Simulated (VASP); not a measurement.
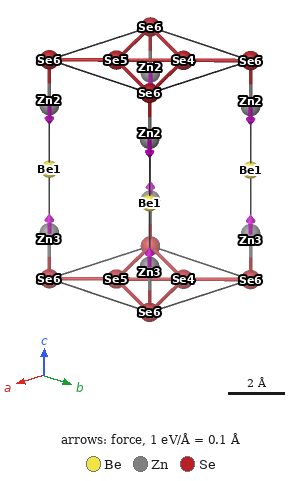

Starting geometry of crystalline BeZn2Se3 (a generated structure, set up in P6/mmm) with the computed forces as purple arrows. The picture is a ball-and-stick view of the cell of the calculation, seen from a free direction.

The run lets cell and atoms move.

Theory: Kohn-Sham DFT of a periodic cell, PBE, VASP PAW PBE potentials, recommended in VASP 6.6.1.

The input:
```
PREC = Normal ; ENCUT = 520
EDIFF = 1E-4 ; ISMEAR = 0
SIGMA = 0.15 ; LREAL = F
LASPH = T ; NELM = 60
ALGO = Fast ; ISIF = 3
LWAVE = F ; LCHARG = F
GGA = PE ; IBRION = 2
NSW = 24 ; EDIFFG = -0.08
```

Run as
```bash
cat potpaw_PBE.64/Be/POTCAR potpaw_PBE.64/Zn/POTCAR potpaw_PBE.64/Se/POTCAR > POTCAR
mpirun -np 1 vasp_std > vasp.out
```

Q: Is this structure relaxed? If not, where do the atoms go?

A: It isn't relaxed: the largest force vector, on Zn atoms, is 8.54 eV/Å. The atoms end up moving mostly along the starting forces (cosine between the two patterns 1.00). The largest moves relative to the cell, 0.48 Å, are those of Zn2 and Zn3. Zn2 goes along −c. Se and Be stay in place. The volume changes by +37.1 %, with a = b 4.204 → 5.075 Å (+20.7 %), c 9.657 → 9.083 Å (−5.9 %). Among the contacts that change: Be1–Zn2 2.808 → 2.161 Å, Se4–Se5 2.427 → 2.930 Å, Zn2–Se6 2.021 → 2.381 Å. The space group stays P6/mmm (No. 191). The energy falls by 8.250 eV per cell of the calculation in 23 geometry steps. The largest force component goes from 8.5 to 0.052 eV/Å. Pressure: 32.39 GPa at the start and 0.00 GPa at the end. At step 1 the optimiser overshot: the energy rose above the start, and later steps came back. The volume changes by over a tenth within one run on a fixed set of plane waves, so the end point should be relaxed again from the new cell. It ran on 1 thread of Intel(R) Xeon(R) Platinum 8488C (Sapphire Rapids), on a shared host.

Limits of the set-up: without a dispersion correction the spacing of layers or molecules that only dispersion holds together is unreliable.

Timing: the PBE cell relaxation behind this (6 atoms in its input) took 3.9 min of wall time on one MPI rank of Intel Xeon Platinum 8488C (Sapphire Rapids). The machine was shared with other jobs, which can slow a run.
